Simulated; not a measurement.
# WS2: single-point calculation

WS2 (slab, 3 atoms in the cell), computed with DFT, PBE, dispersion d3bj, plane waves, PAW, no spin polarisation.

Some settings of this run were made unusual or wrong on purpose. Figures and captions count atoms from 1; the log counts them from 0 in places.

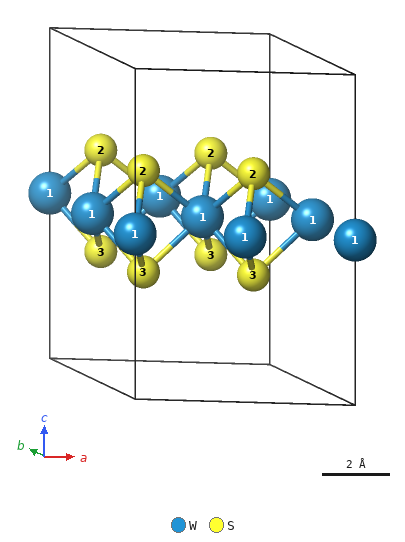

Fig. 1: The input geometry (ball-and-stick view of the 2 × 2 repeat of the cell, with the vacuum cut short, seen slightly off an axis; atoms are numbered from 1 in the order of the input). Near neighbours in the crystal (not all of them lie inside the picture): W has 6 S at 2.40 to 2.44 Å; S has 3 W at 2.40 to 2.44 Å.

Input file
```yaml
crystal:
  lattice:
    - [3.3174574589, 0.0, 0.0]
    - [-1.6587287294, 2.7361927956, 0.0]
    - [0.0, 0.0, 32.0]
  atoms:
    - { symbol: W, position: [-0.0019607935, -0.003921587, 0.5] }
    - { symbol: S, position: [0.3343137301, 0.6686274602, 0.5483822454] }
    - { symbol: S, position: [0.3343137301, 0.6686274602, 0.4516177546] }
  periodic: [true, true, false]
basis:
  ecutwfc: 420
kpoints:
  mp_grid: { grid: [12, 12, 1] }
hamiltonian:
  xc: pbe
  dispersion: d3bj
scf:
  occupations: { method: gaussian, width: 0.02 }
  convergence: { dr2_threshold: 1.0e-20 }
  max_iter: 75
output:
  forces: true
  eigenvalues: true
  stress: true
```

Hardware: 1 thread of Intel Xeon (Granite Rapids), 32 GiB of memory available, shared host.

Launched with:
```bash
dft run input.yaml --threads 1 --pin off --max-ram 2560MiB --backend cpu --events-out ev --progress --plain --runs-dir out
```

What the program printed
```
Engine: dft, x86_64-unknown-linux-gnu
Pseudopotentials: kind: paw
Pseudopotential: W, paw, valence charge 14, recommended cutoff 420 eV (normal), W.paw
Pseudopotential: S, paw, valence charge 6, recommended cutoff 420 eV (normal), S.paw
Functional definition: PBE
  parameter kappa = 0.804
  parameter beta = 0.06672455060314922
  exchange = pbe_x(kappa = kappa, mu = beta*pi^2/3)
  correlation = pbe_c(beta = beta)
Crystal: 3 atoms, lattice volume = 290.471 Å³
Basis set: ecut = 420 eV, 5743 PW (Γ), exchange–correlation on 48×48×432 points (8 copies of the dense FFT grid, shifted against one another)
Bands: 17, of which v1, the nominal top of the filled ones, is band 13 counted from 1 (12 counted from 0)
Symmetry: 4 space group operations
Space group: Amm2 (ITA 38), of the structure as read, at distance tolerance 6.6e-5 Å
k-points: 43 of 144 (time reversal used)
Non-local potential: W, projectors of the file, l = 0: 3, l = 1: 2, l = 2: 2, l = 3: 1
Non-local potential: S, projectors of the file, l = 0: 2, l = 1: 2, l = 2: 2
PAW form: soft (Blöchl's): semilocal exchange-correlation on the pseudo side does not see the compensation charge
PAW one-centre angular grid: W, 590 points (default); XC on 64 Gauss nodes
PAW one-centre angular grid: S, 110 points (default); XC on 64 Gauss nodes
Initial density: superposition of atomic densities (neutral atoms: chi_scale 0, normalization atom), corrected by the library's trained network
Initial wavefunctions: pseudopotential atomic-orbital guess
Functional: x = pbe(κ = 0.804, μ = 0.2195149727645171), c = pbe(β = 0.06672455060314922)
SCF iter   1: F=—  HF=-12192.260690 eV  |F-HF|=—  |Δ(HF+E_count)|=         —  Δρ=2.37e-3  dr2=1.62e-2  ethr=1.77e-3  ⟨swp⟩=16.6  Hψ=7637  notcnv=0
preconditioner: auto → Resta (q_TF=auto, 1.825 Å⁻¹)  ε∞=2.2  [insulator: Δε(μ)=1.377 eV  Ē_g=8.538 eV  σ=0.020 eV  W_gap=1.00  n_scr=18 (ndim 8)  ℏωp=9.2 eV  f_vac=0.780  D(μ)=0.00/eV (n_scr^D=0)  ε∞_Penn≈2.2  vacuum switching on, ρ_ref=5.3e-3 e/Å³]
SCF iter   2: F=—  HF=-12192.266731 eV  |F-HF|=—  |Δ(HF+E_count)|=   6.04e-3  Δρ=1.49e-3  dr2=9.19e-3  ethr=6.24e-5  ⟨swp⟩=4.6  Hψ=2442  notcnv=0
SCF iter   3: F=—  HF=-12192.266743 eV  |F-HF|=—  |Δ(HF+E_count)|=   1.22e-5  Δρ=8.77e-4  dr2=1.16e-3  ethr=3.54e-5  ⟨swp⟩=3.5  Hψ=1492  notcnv=0
SCF iter   4: F=—  HF=-12192.268366 eV  |F-HF|=—  |Δ(HF+E_count)|=   1.62e-3  Δρ=2.02e-4  dr2=5.82e-5  ethr=4.46e-6  ⟨swp⟩=3.4  Hψ=1739  notcnv=0
SCF iter   5: F=—  HF=-12192.268381 eV  |F-HF|=—  |Δ(HF+E_count)|=   1.46e-5  Δρ=3.80e-5  dr2=3.79e-6  ethr=2.24e-7  ⟨swp⟩=3.5  Hψ=1671  notcnv=0
SCF iter   6: F=—  HF=-12192.268382 eV  |F-HF|=—  |Δ(HF+E_count)|=   1.19e-6  Δρ=8.30e-6  dr2=2.85e-7  ethr=1.46e-8  ⟨swp⟩=3.0  Hψ=1483  notcnv=0
SCF iter   7: F=—  HF=-12192.268373 eV  |F-HF|=—  |Δ(HF+E_count)|=   9.39e-6  Δρ=1.68e-6  dr2=1.34e-8  ethr=1.10e-9  ⟨swp⟩=3.5  Hψ=1633  notcnv=0
SCF iter   8: F=—  HF=-12192.268373 eV  |F-HF|=—  |Δ(HF+E_count)|=   1.85e-8  Δρ=3.84e-7  dr2=3.31e-10  ethr=5.15e-11  ⟨swp⟩=3.4  Hψ=1592  notcnv=0
SCF iter   9: F=—  HF=-12192.268373 eV  |F-HF|=—  |Δ(HF+E_count)|=  9.08e-10  Δρ=5.03e-8  dr2=7.15e-12  ethr=1.27e-12  ⟨swp⟩=3.6  Hψ=1775  notcnv=0
SCF iter  10: F=—  HF=-12192.268373 eV  |F-HF|=—  |Δ(HF+E_count)|=  2.56e-10  Δρ=7.20e-9  dr2=1.10e-13  ethr=2.75e-14 (applied; sched 1.00e-12)  ⟨swp⟩=3.4  Hψ=1628  notcnv=0
SCF iter  11: F=—  HF=-12192.268373 eV  |F-HF|=—  |Δ(HF+E_count)|=  7.28e-12  Δρ=1.23e-9  dr2=5.03e-15  ethr=4.22e-16 (applied; sched 1.00e-12)  ⟨swp⟩=3.7  Hψ=1939  notcnv=0
SCF iter  12: F=—  HF=-12192.268373 eV  |F-HF|=—  |Δ(HF+E_count)|=  1.82e-12  Δρ=2.56e-10  dr2=2.45e-16  ethr=1.94e-17 (applied; sched 1.00e-12)  ⟨swp⟩=3.5  Hψ=1962  notcnv=0
SCF iter  13: F=—  HF=-12192.268373 eV  |F-HF|=—  |Δ(HF+E_count)|=  2.55e-11  Δρ=1.22e-10  dr2=1.32e-16  ethr=9.44e-19 (applied; sched 1.00e-12)  ⟨swp⟩=3.6  Hψ=2029  notcnv=0
SCF iter  14: F=—  HF=-12192.268373 eV  |F-HF|=—  |Δ(HF+E_count)|=  2.91e-11  Δρ=3.46e-11  dr2=6.55e-18  ethr=9.19e-19 (applied; sched 1.00e-12)  ⟨swp⟩=3.0  Hψ=1372  notcnv=0
SCF iter  15: F=—  HF=-12192.268373 eV  |F-HF|=—  |Δ(HF+E_count)|=  9.09e-12  Δρ=1.04e-11  dr2=7.33e-19  ethr=9.19e-19 (applied; sched 1.00e-12)  ⟨swp⟩=2.8  Hψ=1417  notcnv=0
SCF iter  16: F=—  HF=-12192.268373 eV  |F-HF|=—  |Δ(HF+E_count)|=  2.00e-11  Δρ=2.33e-12  dr2=4.29e-20  ethr=9.19e-19 (applied; sched 1.00e-12)  ⟨swp⟩=1.2  Hψ=760  notcnv=0
SCF iter  17: F=-12192.268373 eV  HF=-12192.268373 eV  |F-HF|=1.27e-11  |Δ(HF+E_count)|=  1.82e-12  Δρ=2.67e-13  dr2=6.04e-22  ethr=1.00e-12  ⟨swp⟩=2.0  Hψ=1175  notcnv=0
SCF 1 converged in 17 iterations: F = -12192.268373 eV  dr2 = 6.04e-22
  greatest PAW one-centre occupation: 1.000 electrons in one spin orbital (limit 2), on the W atom at site 0 (counted from 0), in its partial waves of l = 0
```

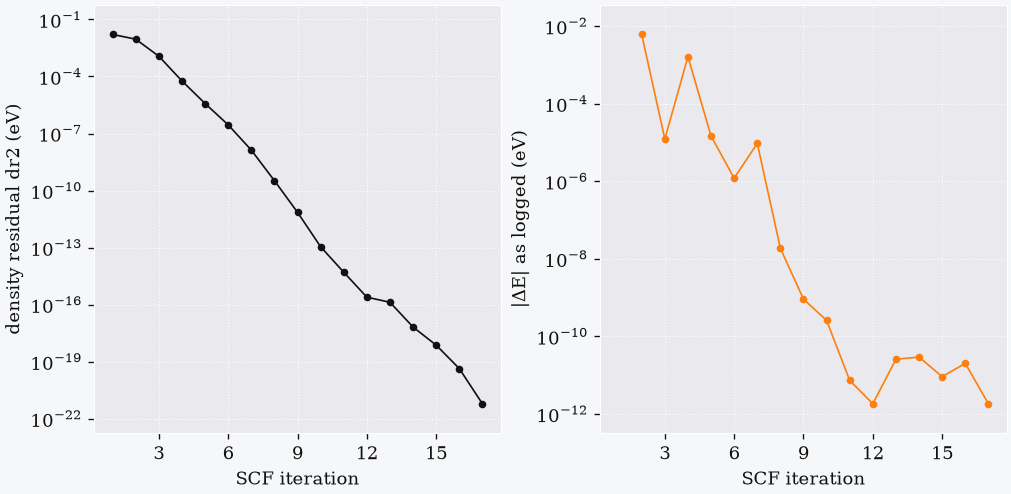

Fig. 2: Convergence of the self-consistent field: density residual dr2 and size of the energy change against the SCF iteration. The residual falls at every step.

```
SCF converged after 17 iterations
Free energy (F): -12192.268373 eV
Harris-Foulkes:  -12192.268373 eV  (|F-HF|=1.27e-11)
Internal energy: -12192.268373 eV  (E = F + TS)
E sigma→0 (E₀):  -12192.268373 eV
Fermi energy:    -4.917057 eV
--- Per-component energies (eV) ---
  E_band       = -623.481713
  E_kinetic    = 663.652927
  E_local      = -45927.115224  (includes V_loc(G=0)·N_el)
  E_nonlocal   = 57.248261
  E_hartree    = 22565.627571
  E_xc         = -461.067087
  E_vxc        = -413.556048  (∫ρ·V_xc dr)
  E_paw        = -9763.004398  (= ΣΔE_a)
  E_vpaw       = -134.966711  (= ΣTr[D̂ρ^β])
  E_aug_tail   = -0.000059  (compensation charges beyond the density's cutoff)
  E_ewald      = 20673.277601
  E_disp       = -0.887964  (pairwise vdW)
  E_smearing   = -0.000000  (= −TS)
  E_closure    = -0.000000  (closes the sum)
  Σ components = -12192.268373   (vs F -12192.268373, Δ=0.00e0)
--- Forces (eV/Å), atoms counted from 1 ---
  atom   1  W     -0.00000000    -0.00342451     0.00000000
  atom   2  S      0.00000000     0.00171228     0.00061110
  atom   3  S      0.00000000     0.00171228    -0.00061110
  max |Σ_I F_I| component: 4.27e-8 eV/Å
--- 2D stress c σ (N/m, compression-positive) ---
       -6.259119       0.000000       0.000000
        0.000000      -1.589303       0.000000
        0.000000       0.000000       0.000000
  P = ½ c Tr σ = -3.9242 N/m
--- Band table (eV; the first three rows and the last of 43) ---
  k-point 0: bands = ["-79.7901", "-44.0328", "-43.9665", "-43.8969", "-20.3907", "-18.7306", "-11.9282", "-8.9957", "-8.4812", "-7.7101", "-7.6772", "-7.3561", "-5.6247", "-3.1354", "-3.0301", "-2.8829", "-2.5803"]
  k-point 1: bands = ["-79.7891", "-44.0290", "-43.9721", "-43.9177", "-20.2780", "-18.6884", "-11.7942", "-8.8859", "-8.8010", "-8.1365", "-7.8675", "-7.0980", "-5.6856", "-3.1346", "-3.0318", "-2.9074", "-2.8251"]
  k-point 2: bands = ["-79.7863", "-44.0186", "-43.9872", "-43.9743", "-19.9579", "-18.5681", "-11.4358", "-9.5145", "-8.7638", "-8.5850", "-8.3083", "-7.0442", "-5.9469", "-3.3547", "-3.2046", "-3.0927", "-2.3872"]
  k-point 42: bands = ["-79.7778", "-44.1603", "-44.0331", "-43.9842", "-18.5300", "-18.1154", "-11.2755", "-10.8379", "-9.8934", "-9.1485", "-9.0958", "-7.6352", "-6.2455", "-3.5943", "-2.9192", "-2.2478", "-0.8201"]
```

Outcome

```csv
quantity,value
outcome,converged
electrons treated,26
free energy,−12192.2684 eV
Fermi energy,−4.917 eV
gap on the k-point mesh,1.42 eV
largest force (length of the vector),0.003 eV/Å
wall time,15 s
peak memory,0.55 GiB
```

A setting was made wrong on purpose: an extremely tight threshold (`scf.convergence.dr2_threshold`). The threshold was met all the same, at the cost of more iterations.
